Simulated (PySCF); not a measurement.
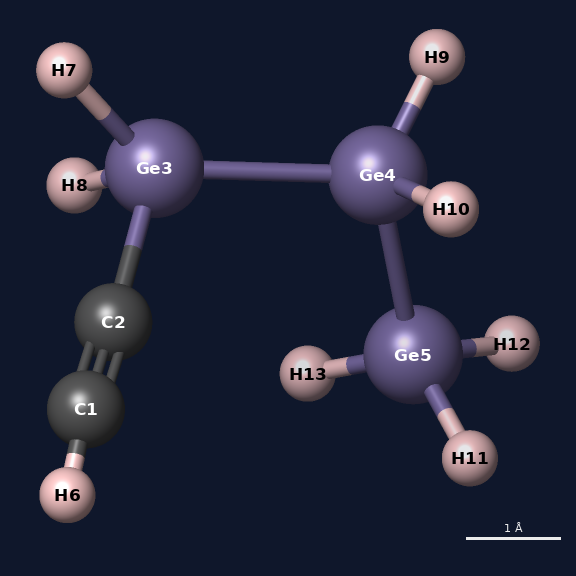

The atoms are numbered. Geometry: a frame of a GFN2-xTB molecular-dynamics simulation, not a minimum.

Estimate the angles C1–C2–Ge3, C2–C1–H6, C2–Ge3–Ge4, C2–Ge3–H7, Ge3–Ge4–Ge5, Ge3–Ge4–H9, Ge3–Ge4–H10, Ge4–Ge3–H7, Ge4–Ge5–H12, Ge4–Ge5–H13, Ge5–Ge4–H9, Ge5–Ge4–H10.

```tsv
angle	degrees
C1–C2–Ge3	172.7
C2–C1–H6	167.8
C2–Ge3–Ge4	106.3
C2–Ge3–H7	97.8
Ge3–Ge4–Ge5	106.3
Ge3–Ge4–H9	116.6
Ge3–Ge4–H10	109.6
Ge4–Ge3–H7	132.0
Ge4–Ge5–H12	116.6
Ge4–Ge5–H13	109.2
Ge5–Ge4–H9	116.7
Ge5–Ge4–H10	103.3
```

Run time: the PBE0/pcSseg-1 NMR shielding run behind this (13 atoms in its input) needed 82 s (wall time) on one thread (processor not recorded).
